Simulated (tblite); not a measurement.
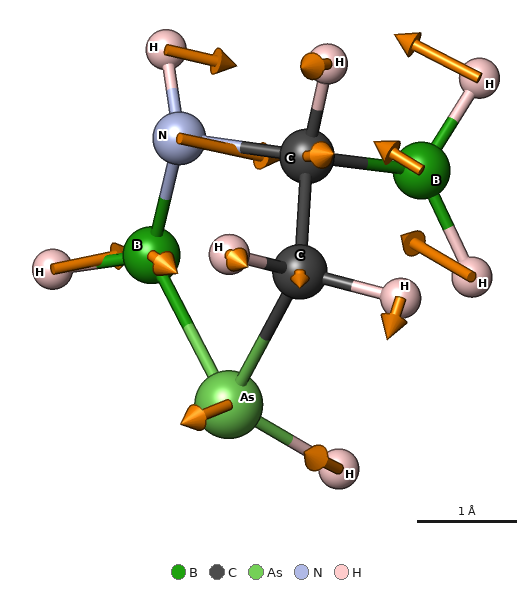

A relaxation of C₂H₈AsB₂N. The starting structure is drawn; orange arrows show the displacements, magnified 2 times. The two geometries are superimposed by the best rigid fit.

The picture is a ball-and-stick view, seen from a free direction.

These are results of GFN2-xTB geometry optimisation, gas phase in tblite 0.8.0, not measurements. 

**What happened in the run?**

The N atom moves most after the best rigid fit: 0.63 Å. Largest moves by element: N 0.63 Å, H 0.62 Å, As 0.35 Å, B 0.30 Å, C 0.26 Å. Among the contacts that change: B–N 2.519 → 1.708 Å, B–N 1.526 → 1.408 Å, As–B 2.080 → 2.024 Å, C–N 1.434 → 1.479 Å. Among the angles between lasting bonds that change: B–C–N 114.2° → 68.5°, C–As–H 112.1° → 97.1°, B–C–H 106.7° → 121.3°. The energy falls by 1.719 eV in 63 geometry steps. The run took 0.37 s on 1 thread of Arm Neoverse V1, with other jobs on the host.
